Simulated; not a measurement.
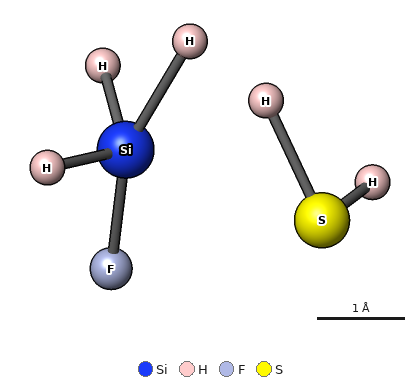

Fig. 1: The starting structure (ball-and-stick view, seen at a tilt). Bond lengths as drawn: F–Si 1.64 Å, H–S 1.35 to 1.55 Å and H–Si 1.48 to 1.68 Å.

Run report: SiH$_{5}$SF, molecular dynamics (part 1 of 5)

- system: SiH$_{5}$SF
- method: RKS B3LYP-D4/def2-SVP

It belongs to a series of runs on one base structure; here: dynamics from the highest image of the converged band.

**The program's output**
```
Engine: dft, aarch64-unknown-linux-gnu
Functional definition: B3LYP
  parameter a0 = 0.2
  parameter ax = 0.72
  parameter ac = 0.81
  exchange = (1 - a0 - ax)*slater_x + ax*b88_x + a0*exact_x
  correlation = (1 - ac)*vwn_rpa_c + ac*lyp_c
758 factors; integrals over basis functions are off by at most 4.9e-4 eV
mean field evaluation 1: about -21501.8211 eV, gradient 3.2e1 eV
mean field evaluation 2: about -21499.0698 eV, gradient 5.5e1 eV
mean field evaluation 4: about -21503.5326 eV, gradient 8.4e-1 eV
mean field evaluation 8: about -21503.5338 eV, gradient 1.6e-2 eV
mean field -21503.53375377 eV, -790.2402898322 hartree, gradient 2.7e-5 eV, S^2 0.000000; 0 other end points of the search recorded, 0 dependent functions left out
the calculation of the forces begins
reference -21503.53397666 eV, -790.2402980235 hartree; 22, 22 occupied and 53, 53 virtual orbitals, 758 factors
md step     0: t =     0.00 fs  T =   100.0 K  F+E_penalty+E_count = -21503.77036983 eV  E_kin = 0.077556 eV  conserved = -21503.69281383 eV  (23 SCF iters)
these checks for a lower state are left out or cut short: starts, cluster_reference, orbital_swaps, neighbouring_geometries, increment
758 factors; integrals over basis functions are off by at most 4.8e-4 eV
mean field evaluation 16: about -21503.5326 eV, gradient 3.5e-1 eV
mean field -21503.53295890 eV, -790.2402606215 hartree, gradient 1.1e-5 eV, S^2 0.000000; 0 other end points of the search recorded, 0 dependent functions left out
the calculation of the forces begins
reference -21503.53318160 eV, -790.2402688055 hartree; 22, 22 occupied and 53, 53 virtual orbitals, 758 factors
md step     1: t =     0.50 fs  T =    99.1 K  F+E_penalty+E_count = -21503.76965745 eV  E_kin = 0.076847 eV  conserved = -21503.69281021 eV  (22 SCF iters)
[... from here on the SCF iterations and repeated set-up lines of each step are left out, up to the last step ...]
md step     2: t =     1.00 fs  T =    96.3 K  F+E_penalty+E_count = -21503.76750426 eV  E_kin = 0.074705 eV  conserved = -21503.69279905 eV  (22 SCF iters)
md step     3: t =     1.50 fs  T =    91.9 K  F+E_penalty+E_count = -21503.76408724 eV  E_kin = 0.071305 eV  conserved = -21503.69278194 eV  (22 SCF iters)
md step     4: t =     2.00 fs  T =    86.3 K  F+E_penalty+E_count = -21503.75967731 eV  E_kin = 0.066916 eV  conserved = -21503.69276123 eV  (22 SCF iters)
md step     5: t =     2.50 fs  T =    79.8 K  F+E_penalty+E_count = -21503.75460292 eV  E_kin = 0.061863 eV  conserved = -21503.69273962 eV  (22 SCF iters)
md step     6: t =     3.00 fs  T =    72.8 K  F+E_penalty+E_count = -21503.74920658 eV  E_kin = 0.056487 eV  conserved = -21503.69271987 eV  (22 SCF iters)
md step     7: t =     3.50 fs  T =    65.9 K  F+E_penalty+E_count = -21503.74380204 eV  E_kin = 0.051098 eV  conserved = -21503.69270413 eV  (22 SCF iters)
md step     8: t =     4.00 fs  T =    59.2 K  F+E_penalty+E_count = -21503.73864054 eV  E_kin = 0.045947 eV  conserved = -21503.69269357 eV  (22 SCF iters)
md step     9: t =     4.50 fs  T =    53.1 K  F+E_penalty+E_count = -21503.73389210 eV  E_kin = 0.041204 eV  conserved = -21503.69268827 eV  (22 SCF iters)
md step    10: t =     5.00 fs  T =    47.7 K  F+E_penalty+E_count = -21503.72964396 eV  E_kin = 0.036957 eV  conserved = -21503.69268733 eV  (22 SCF iters)
md step    11: t =     5.50 fs  T =    42.8 K  F+E_penalty+E_count = -21503.72591467 eV  E_kin = 0.033226 eV  conserved = -21503.69268911 eV  (22 SCF iters)
md step    12: t =     6.00 fs  T =    38.7 K  F+E_penalty+E_count = -21503.72267908 eV  E_kin = 0.029987 eV  conserved = -21503.69269214 eV  (21 SCF iters)
md step    13: t =     6.50 fs  T =    35.1 K  F+E_penalty+E_count = -21503.71989507 eV  E_kin = 0.027201 eV  conserved = -21503.69269423 eV  (21 SCF iters)
md step    14: t =     7.00 fs  T =    32.0 K  F+E_penalty+E_count = -21503.71753019 eV  E_kin = 0.024836 eV  conserved = -21503.69269467 eV  (22 SCF iters)
md step    15: t =     7.50 fs  T =    29.5 K  F+E_penalty+E_count = -21503.71557675 eV  E_kin = 0.022884 eV  conserved = -21503.69269311 eV  (22 SCF iters)
md step    16: t =     8.00 fs  T =    27.6 K  F+E_penalty+E_count = -21503.71405786 eV  E_kin = 0.021368 eV  conserved = -21503.69268990 eV  (21 SCF iters)
md step    17: t =     8.50 fs  T =    26.2 K  F+E_penalty+E_count = -21503.71302263 eV  E_kin = 0.020337 eV  conserved = -21503.69268584 eV  (21 SCF iters)
md step    18: t =     9.00 fs  T =    25.6 K  F+E_penalty+E_count = -21503.71253351 eV  E_kin = 0.019851 eV  conserved = -21503.69268204 eV  (21 SCF iters)
md step    19: t =     9.50 fs  T =    25.7 K  F+E_penalty+E_count = -21503.71264962 eV  E_kin = 0.019969 eV  conserved = -21503.69268015 eV  (21 SCF iters)
md step    20: t =    10.00 fs  T =    26.7 K  F+E_penalty+E_count = -21503.71340698 eV  E_kin = 0.020727 eV  conserved = -21503.69268003 eV  (21 SCF iters)
md step    21: t =    10.50 fs  T =    28.5 K  F+E_penalty+E_count = -21503.71480693 eV  E_kin = 0.022124 eV  conserved = -21503.69268280 eV  (24 SCF iters)
md step    22: t =    11.00 fs  T =    31.1 K  F+E_penalty+E_count = -21503.71680430 eV  E_kin = 0.024116 eV  conserved = -21503.69268865 eV  (21 SCF iters)
md step    23: t =    11.50 fs  T =    34.3 K  F+E_penalty+E_count = -21503.71930512 eV  E_kin = 0.026608 eV  conserved = -21503.69269732 eV  (22 SCF iters)
md step    24: t =    12.00 fs  T =    38.0 K  F+E_penalty+E_count = -21503.72217066 eV  E_kin = 0.029463 eV  conserved = -21503.69270815 eV  (22 SCF iters)
md step    25: t =    12.50 fs  T =    41.9 K  F+E_penalty+E_count = -21503.72522801 eV  E_kin = 0.032508 eV  conserved = -21503.69272014 eV  (22 SCF iters)
md step    26: t =    13.00 fs  T =    45.8 K  F+E_penalty+E_count = -21503.72828586 eV  E_kin = 0.035554 eV  conserved = -21503.69273210 eV  (22 SCF iters)
md step    27: t =    13.50 fs  T =    49.5 K  F+E_penalty+E_count = -21503.73115333 eV  E_kin = 0.038411 eV  conserved = -21503.69274216 eV  (22 SCF iters)
md step    28: t =    14.00 fs  T =    52.8 K  F+E_penalty+E_count = -21503.73366307 eV  E_kin = 0.040913 eV  conserved = -21503.69275017 eV  (22 SCF iters)
md step    29: t =    14.50 fs  T =    55.4 K  F+E_penalty+E_count = -21503.73568817 eV  E_kin = 0.042934 eV  conserved = -21503.69275448 eV  (22 SCF iters)
md step    30: t =    15.00 fs  T =    57.3 K  F+E_penalty+E_count = -21503.73716110 eV  E_kin = 0.044407 eV  conserved = -21503.69275408 eV  (22 SCF iters)
md step    31: t =    15.50 fs  T =    58.5 K  F+E_penalty+E_count = -21503.73808555 eV  E_kin = 0.045336 eV  conserved = -21503.69274917 eV  (22 SCF iters)
md step    32: t =    16.00 fs  T =    59.1 K  F+E_penalty+E_count = -21503.73853871 eV  E_kin = 0.045799 eV  conserved = -21503.69274005 eV  (22 SCF iters)
md step    33: t =    16.50 fs  T =    59.2 K  F+E_penalty+E_count = -21503.73866553 eV  E_kin = 0.045938 eV  conserved = -21503.69272748 eV  (22 SCF iters)
md step    34: t =    17.00 fs  T =    59.2 K  F+E_penalty+E_count = -21503.73866314 eV  E_kin = 0.045950 eV  conserved = -21503.69271310 eV  (22 SCF iters)
md step    35: t =    17.50 fs  T =    59.4 K  F+E_penalty+E_count = -21503.73875582 eV  E_kin = 0.046057 eV  conserved = -21503.69269898 eV  (22 SCF iters)
md step    36: t =    18.00 fs  T =    59.9 K  F+E_penalty+E_count = -21503.73916460 eV  E_kin = 0.046478 eV  conserved = -21503.69268693 eV  (22 SCF iters)
md step    37: t =    18.50 fs  T =    61.1 K  F+E_penalty+E_count = -21503.74007753 eV  E_kin = 0.047399 eV  conserved = -21503.69267834 eV  (22 SCF iters)
md step    38: t =    19.00 fs  T =    63.1 K  F+E_penalty+E_count = -21503.74162601 eV  E_kin = 0.048952 eV  conserved = -21503.69267429 eV  (22 SCF iters)
md step    39: t =    19.50 fs  T =    66.0 K  F+E_penalty+E_count = -21503.74387176 eV  E_kin = 0.051197 eV  conserved = -21503.69267458 eV  (22 SCF iters)
md step    40: t =    20.00 fs  T =    69.8 K  F+E_penalty+E_count = -21503.74680938 eV  E_kin = 0.054132 eV  conserved = -21503.69267784 eV  (22 SCF iters)
md step    41: t =    20.50 fs  T =    74.4 K  F+E_penalty+E_count = -21503.75038494 eV  E_kin = 0.057702 eV  conserved = -21503.69268246 eV  (22 SCF iters)
md step    42: t =    21.00 fs  T =    79.7 K  F+E_penalty+E_count = -21503.75452509 eV  E_kin = 0.061839 eV  conserved = -21503.69268600 eV  (22 SCF iters)
md step    43: t =    21.50 fs  T =    85.7 K  F+E_penalty+E_count = -21503.75917468 eV  E_kin = 0.066488 eV  conserved = -21503.69268630 eV  (24 SCF iters)
md step    44: t =    22.00 fs  T =    92.4 K  F+E_penalty+E_count = -21503.76433343 eV  E_kin = 0.071652 eV  conserved = -21503.69268146 eV  (23 SCF iters)
md step    45: t =    22.50 fs  T =    99.8 K  F+E_penalty+E_count = -21503.77008691 eV  E_kin = 0.077417 eV  conserved = -21503.69267030 eV  (23 SCF iters)
md step    46: t =    23.00 fs  T =   108.3 K  F+E_penalty+E_count = -21503.77662607 eV  E_kin = 0.083973 eV  conserved = -21503.69265342 eV  (23 SCF iters)
md step    47: t =    23.50 fs  T =   118.1 K  F+E_penalty+E_count = -21503.78424767 eV  E_kin = 0.091615 eV  conserved = -21503.69263244 eV  (23 SCF iters)
md step    48: t =    24.00 fs  T =   129.9 K  F+E_penalty+E_count = -21503.79333460 eV  E_kin = 0.100724 eV  conserved = -21503.69261110 eV  (23 SCF iters)
md step    49: t =    24.50 fs  T =   144.0 K  F+E_penalty+E_count = -21503.80431082 eV  E_kin = 0.111717 eV  conserved = -21503.69259369 eV  (23 SCF iters)
md step    50: t =    25.00 fs  T =   161.2 K  F+E_penalty+E_count = -21503.81758781 eV  E_kin = 0.125006 eV  conserved = -21503.69258193 eV  (23 SCF iters)
md step    51: t =    25.50 fs  T =   181.8 K  F+E_penalty+E_count = -21503.83354446 eV  E_kin = 0.140973 eV  conserved = -21503.69257108 eV  (23 SCF iters)
md step    52: t =    26.00 fs  T =   206.3 K  F+E_penalty+E_count = -21503.85256941 eV  E_kin = 0.160008 eV  conserved = -21503.69256176 eV  (24 SCF iters)
md step    53: t =    26.50 fs  T =   235.2 K  F+E_penalty+E_count = -21503.87502735 eV  E_kin = 0.182447 eV  conserved = -21503.69258032 eV  (24 SCF iters)
md step    54: t =    27.00 fs  T =   268.7 K  F+E_penalty+E_count = -21503.90100117 eV  E_kin = 0.208362 eV  conserved = -21503.69263963 eV  (24 SCF iters)
md step    55: t =    27.50 fs  T =   306.3 K  F+E_penalty+E_count = -21503.93021000 eV  E_kin = 0.237517 eV  conserved = -21503.69269334 eV  (24 SCF iters, 3 dispersion substeps)
md step    56: t =    28.00 fs  T =   347.9 K  F+E_penalty+E_count = -21503.96249063 eV  E_kin = 0.269790 eV  conserved = -21503.69270073 eV  (24 SCF iters, 3 dispersion substeps)
md step    57: t =    28.50 fs  T =   394.4 K  F+E_penalty+E_count = -21503.99851869 eV  E_kin = 0.305901 eV  conserved = -21503.69261755 eV  (24 SCF iters, 3 dispersion substeps)
md step    58: t =    29.00 fs  T =   448.6 K  F+E_penalty+E_count = -21504.04034578 eV  E_kin = 0.347900 eV  conserved = -21503.69244559 eV  (24 SCF iters, 3 dispersion substeps)
md step    59: t =    29.50 fs  T =   514.3 K  F+E_penalty+E_count = -21504.09117141 eV  E_kin = 0.398894 eV  conserved = -21503.69227738 eV  (23 SCF iters, 3 dispersion substeps)
md step    60: t =    30.00 fs  T =   595.1 K  F+E_penalty+E_count = -21504.15383320 eV  E_kin = 0.461566 eV  conserved = -21503.69226712 eV  (23 SCF iters, 3 dispersion substeps)
md step    61: t =    30.50 fs  T =   691.2 K  F+E_penalty+E_count = -21504.22854172 eV  E_kin = 0.536038 eV  conserved = -21503.69250376 eV  (23 SCF iters, 3 dispersion substeps)
md step    62: t =    31.00 fs  T =   797.8 K  F+E_penalty+E_count = -21504.31166981 eV  E_kin = 0.618763 eV  conserved = -21503.69290651 eV  (23 SCF iters, 3 dispersion substeps)
md step    63: t =    31.50 fs  T =   907.4 K  F+E_penalty+E_count = -21504.39702266 eV  E_kin = 0.703747 eV  conserved = -21503.69327556 eV  (23 SCF iters, 3 dispersion substeps)
md step    64: t =    32.00 fs  T =  1012.7 K  F+E_penalty+E_count = -21504.47885176 eV  E_kin = 0.785405 eV  conserved = -21503.69344686 eV  (25 SCF iters, 3 dispersion substeps)
md step    65: t =    32.50 fs  T =  1110.2 K  F+E_penalty+E_count = -21504.55439709 eV  E_kin = 0.861008 eV  conserved = -21503.69338949 eV  (24 SCF iters, 3 dispersion substeps)
md step    66: t =    33.00 fs  T =  1200.7 K  F+E_penalty+E_count = -21504.62443962 eV  E_kin = 0.931252 eV  conserved = -21503.69318776 eV  (23 SCF iters, 3 dispersion substeps)
md step    67: t =    33.50 fs  T =  1288.1 K  F+E_penalty+E_count = -21504.69195012 eV  E_kin = 0.998986 eV  conserved = -21503.69296370 eV  (23 SCF iters, 3 dispersion substeps)
md step    68: t =    34.00 fs  T =  1376.1 K  F+E_penalty+E_count = -21504.76009166 eV  E_kin = 1.067284 eV  conserved = -21503.69280725 eV  (23 SCF iters, 3 dispersion substeps)
md step    69: t =    34.50 fs  T =  1467.6 K  F+E_penalty+E_count = -21504.83095106 eV  E_kin = 1.138181 eV  conserved = -21503.69276976 eV  (23 SCF iters, 3 dispersion substeps)
md step    70: t =    35.00 fs  T =  1562.9 K  F+E_penalty+E_count = -21504.90504048 eV  E_kin = 1.212150 eV  conserved = -21503.69289048 eV  (23 SCF iters, 3 dispersion substeps)
md step    71: t =    35.50 fs  T =  1660.1 K  F+E_penalty+E_count = -21504.98072683 eV  E_kin = 1.287533 eV  conserved = -21503.69319404 eV  (23 SCF iters, 3 dispersion substeps)
md step    72: t =    36.00 fs  T =  1753.6 K  F+E_penalty+E_count = -21505.05361581 eV  E_kin = 1.359998 eV  conserved = -21503.69361771 eV  (23 SCF iters, 3 dispersion substeps)
md step    73: t =    36.50 fs  T =  1835.5 K  F+E_penalty+E_count = -21505.11746678 eV  E_kin = 1.423514 eV  conserved = -21503.69395266 eV  (22 SCF iters, 3 dispersion substeps)
md step    74: t =    37.00 fs  T =  1900.2 K  F+E_penalty+E_count = -21505.16762901 eV  E_kin = 1.473718 eV  conserved = -21503.69391052 eV  (22 SCF iters, 3 dispersion substeps)
md step    75: t =    37.50 fs  T =  1949.6 K  F+E_penalty+E_count = -21505.20540571 eV  E_kin = 1.512036 eV  conserved = -21503.69336940 eV  (23 SCF iters, 3 dispersion substeps)
md step    76: t =    38.00 fs  T =  1994.4 K  F+E_penalty+E_count = -21505.23945324 eV  E_kin = 1.546802 eV  conserved = -21503.69265082 eV  (23 SCF iters, 3 dispersion substeps)
md step    77: t =    38.50 fs  T =  2047.9 K  F+E_penalty+E_count = -21505.28062239 eV  E_kin = 1.588243 eV  conserved = -21503.69237921 eV  (23 SCF iters, 3 dispersion substeps)
md step    78: t =    39.00 fs  T =  2114.7 K  F+E_penalty+E_count = -21505.33287650 eV  E_kin = 1.640064 eV  conserved = -21503.69281264 eV  (23 SCF iters, 3 dispersion substeps)
md step    79: t =    39.50 fs  T =  2187.0 K  F+E_penalty+E_count = -21505.38968488 eV  E_kin = 1.696174 eV  conserved = -21503.69351108 eV  (22 SCF iters, 3 dispersion substeps)
md step    80: t =    40.00 fs  T =  2251.8 K  F+E_penalty+E_count = -21505.44029316 eV  E_kin = 1.746414 eV  conserved = -21503.69387909 eV  (23 SCF iters, 3 dispersion substeps)
md step    81: t =    40.50 fs  T =  2301.4 K  F+E_penalty+E_count = -21505.47858672 eV  E_kin = 1.784856 eV  conserved = -21503.69373096 eV  (23 SCF iters, 3 dispersion substeps)
md step    82: t =    41.00 fs  T =  2337.7 K  F+E_penalty+E_count = -21505.50628070 eV  E_kin = 1.813006 eV  conserved = -21503.69327443 eV  (23 SCF iters, 3 dispersion substeps)
md step    83: t =    41.50 fs  T =  2368.9 K  F+E_penalty+E_count = -21505.53005403 eV  E_kin = 1.837245 eV  conserved = -21503.69280870 eV  (23 SCF iters, 3 dispersion substeps)
md step    84: t =    42.00 fs  T =  2403.8 K  F+E_penalty+E_count = -21505.55685257 eV  E_kin = 1.864325 eV  conserved = -21503.69252747 eV  (25 SCF iters, 3 dispersion substeps)
md step    85: t =    42.50 fs  T =  2447.7 K  F+E_penalty+E_count = -21505.59080568 eV  E_kin = 1.898310 eV  conserved = -21503.69249584 eV  (25 SCF iters, 3 dispersion substeps)
md step    86: t =    43.00 fs  T =  2500.9 K  F+E_penalty+E_count = -21505.63234331 eV  E_kin = 1.939620 eV  conserved = -21503.69272344 eV  (25 SCF iters, 3 dispersion substeps)
md step    87: t =    43.50 fs  T =  2559.3 K  F+E_penalty+E_count = -21505.67805734 eV  E_kin = 1.984888 eV  conserved = -21503.69316909 eV  (25 SCF iters, 3 dispersion substeps)
md step    88: t =    44.00 fs  T =  2614.2 K  F+E_penalty+E_count = -21505.72117427 eV  E_kin = 2.027506 eV  conserved = -21503.69366805 eV  (25 SCF iters, 3 dispersion substeps)
md step    89: t =    44.50 fs  T =  2656.5 K  F+E_penalty+E_count = -21505.75418887 eV  E_kin = 2.060271 eV  conserved = -21503.69391823 eV  (25 SCF iters, 3 dispersion substeps)
md step    90: t =    45.00 fs  T =  2682.0 K  F+E_penalty+E_count = -21505.77367761 eV  E_kin = 2.080033 eV  conserved = -21503.69364453 eV  (25 SCF iters, 3 dispersion substeps)
md step    91: t =    45.50 fs  T =  2696.6 K  F+E_penalty+E_count = -21505.78425633 eV  E_kin = 2.091337 eV  conserved = -21503.69291970 eV  (25 SCF iters, 3 dispersion substeps)
md step    92: t =    46.00 fs  T =  2713.8 K  F+E_penalty+E_count = -21505.79702810 eV  E_kin = 2.104719 eV  conserved = -21503.69230869 eV  (30 SCF iters, 3 dispersion substeps)
md step    93: t =    46.50 fs  T =  2744.7 K  F+E_penalty+E_count = -21505.82106153 eV  E_kin = 2.128661 eV  conserved = -21503.69240040 eV  (30 SCF iters, 3 dispersion substeps)
md step    94: t =    47.00 fs  T =  2787.5 K  F+E_penalty+E_count = -21505.85499440 eV  E_kin = 2.161892 eV  conserved = -21503.69310191 eV  (30 SCF iters, 3 dispersion substeps)
md step    95: t =    47.50 fs  T =  2829.7 K  F+E_penalty+E_count = -21505.88834243 eV  E_kin = 2.194582 eV  conserved = -21503.69376045 eV  (30 SCF iters, 3 dispersion substeps)
md step    96: t =    48.00 fs  T =  2858.5 K  F+E_penalty+E_count = -21505.91087850 eV  E_kin = 2.216965 eV  conserved = -21503.69391392 eV  (30 SCF iters, 3 dispersion substeps)
md step    97: t =    48.50 fs  T =  2870.4 K  F+E_penalty+E_count = -21505.91975146 eV  E_kin = 2.226148 eV  conserved = -21503.69360314 eV  (30 SCF iters, 3 dispersion substeps)
md step    98: t =    49.00 fs  T =  2870.5 K  F+E_penalty+E_count = -21505.91934347 eV  E_kin = 2.226215 eV  conserved = -21503.69312833 eV  (30 SCF iters, 3 dispersion substeps)
md step    99: t =    49.50 fs  T =  2867.7 K  F+E_penalty+E_count = -21505.91682885 eV  E_kin = 2.224069 eV  conserved = -21503.69275958 eV  (29 SCF iters, 3 dispersion substeps)
md step   100: t =    50.00 fs  T =  2869.2 K  F+E_penalty+E_count = -21505.91786914 eV  E_kin = 2.225235 eV  conserved = -21503.69263374 eV  (30 SCF iters, 3 dispersion substeps)
md step   101: t =    50.50 fs  T =  2877.5 K  F+E_penalty+E_count = -21505.92443326 eV  E_kin = 2.231647 eV  conserved = -21503.69278581 eV  (30 SCF iters, 3 dispersion substeps)
md step   102: t =    51.00 fs  T =  2889.6 K  F+E_penalty+E_count = -21505.93425169 eV  E_kin = 2.241063 eV  conserved = -21503.69318839 eV  (30 SCF iters, 3 dispersion substeps)
md step   103: t =    51.50 fs  T =  2897.9 K  F+E_penalty+E_count = -21505.94119987 eV  E_kin = 2.247486 eV  conserved = -21503.69371368 eV  (29 SCF iters, 3 dispersion substeps)
md step   104: t =    52.00 fs  T =  2892.4 K  F+E_penalty+E_count = -21505.93735353 eV  E_kin = 2.243258 eV  conserved = -21503.69409513 eV  (25 SCF iters, 3 dispersion substeps)
md step   105: t =    52.50 fs  T =  2866.7 K  F+E_penalty+E_count = -21505.91728724 eV  E_kin = 2.223273 eV  conserved = -21503.69401416 eV  (30 SCF iters, 3 dispersion substeps)
md step   106: t =    53.00 fs  T =  2823.0 K  F+E_penalty+E_count = -21505.88282183 eV  E_kin = 2.189437 eV  conserved = -21503.69338475 eV  (30 SCF iters, 3 dispersion substeps)
md step   107: t =    53.50 fs  T =  2773.8 K  F+E_penalty+E_count = -21505.84387530 eV  E_kin = 2.151254 eV  conserved = -21503.69262082 eV  (30 SCF iters, 3 dispersion substeps)
md step   108: t =    54.00 fs  T =  2733.0 K  F+E_penalty+E_count = -21505.81197414 eV  E_kin = 2.119569 eV  conserved = -21503.69240543 eV  (28 SCF iters, 3 dispersion substeps)
md step   109: t =    54.50 fs  T =  2704.5 K  F+E_penalty+E_count = -21505.79040416 eV  E_kin = 2.097477 eV  conserved = -21503.69292686 eV  (29 SCF iters, 3 dispersion substeps)
md step   110: t =    55.00 fs  T =  2679.2 K  F+E_penalty+E_count = -21505.77150811 eV  E_kin = 2.077860 eV  conserved = -21503.69364859 eV  (28 SCF iters, 3 dispersion substeps)
md step   111: t =    55.50 fs  T =  2643.7 K  F+E_penalty+E_count = -21505.74433400 eV  E_kin = 2.050375 eV  conserved = -21503.69395858 eV  (30 SCF iters, 3 dispersion substeps)
md step   112: t =    56.00 fs  T =  2591.7 K  F+E_penalty+E_count = -21505.70375701 eV  E_kin = 2.010032 eV  conserved = -21503.69372464 eV  (30 SCF iters, 3 dispersion substeps)
md step   113: t =    56.50 fs  T =  2526.8 K  F+E_penalty+E_count = -21505.65292126 eV  E_kin = 1.959723 eV  conserved = -21503.69319843 eV  (31 SCF iters, 3 dispersion substeps)
md step   114: t =    57.00 fs  T =  2458.9 K  F+E_penalty+E_count = -21505.59974226 eV  E_kin = 1.907052 eV  conserved = -21503.69269020 eV  (31 SCF iters, 3 dispersion substeps)
```

Run time: the B3LYP-D4/def2-SVP dynamics run behind this (8 atoms in its input) took 7.1 min on one thread of Arm Neoverse V1, with a peak memory of 0.16 GiB. Command: `dft run input.yaml --threads 1 --pin off --max-ram 2048MiB --backend cpu --events-out ev --progress --plain --runs-dir out`. The host was shared, so the time is rough. The program was a development build.
